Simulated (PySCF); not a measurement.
Run report: BH₂O, single-point calculation

- system: BH₂O, multiplicity 2, SMILES [BH]O
- method: B3LYP/def2-TZVPP, UKS, dispersion D4 (PySCF 2.14.0)

The geometry was optimised with PBE0-D4/def2-TZVP.

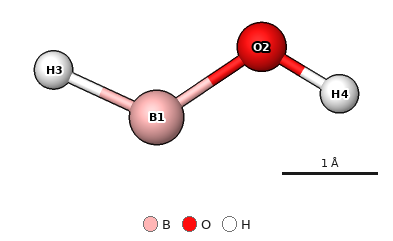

Fig. 1: The structure (ball-and-stick view, seen on its broad side; atoms are numbered from 1 in the order of the input). Bond lengths as drawn: B–H 1.20 Å, B–O 1.33 Å and H–O 0.96 Å.

### Input file (input.py)
```python
# [BH]O
from pyscf import gto, dft

mol = gto.M(
    atom='input.xyz',
    spin=1,
    max_memory=1860,
    verbose=3,
    basis='def2-tzvpp',
)

mf = dft.UKS(mol)
mf.xc = 'b3lyp'
mf.conv_tol = 1e-10
mf.disp = 'd4'
mf.grids.level = 5
mf.kernel()
if not mf.converged:
    mf = mf.newton().run(mf.mo_coeff, mf.mo_occ)

e_tot = mf.e_tot
print('Final energy', e_tot)
```

### File input.xyz
```
4

B     -0.016888    -0.458821     0.403102
O      0.128912     0.551489    -0.454269
H     -1.078524    -1.001741     0.543552
H      1.016537     0.918882    -0.493970
```

Run on 1 thread of Arm Neoverse V2, 24 GiB of memory available, shared host.

Launch command:
```bash
OMP_NUM_THREADS=1 python input.py
```

### Log
```
WARN: HOMO -0.153768971935389 >= LUMO -0.153768971935389

converged SCF energy = -101.288147339253  <S^2> = 0.75177561  2S+1 = 2.0017748
Final energy -101.28814733925266
```

### Results in brief

- outcome: converged
- total energy: −101.288147 hartree
- dispersion energy: −0.001585 hartree
- basis functions: 90
- ⟨S²⟩: 0.752
- dipole moment: 1.40 D
- wall time: 15 s
- peak memory: 0.43 GiB
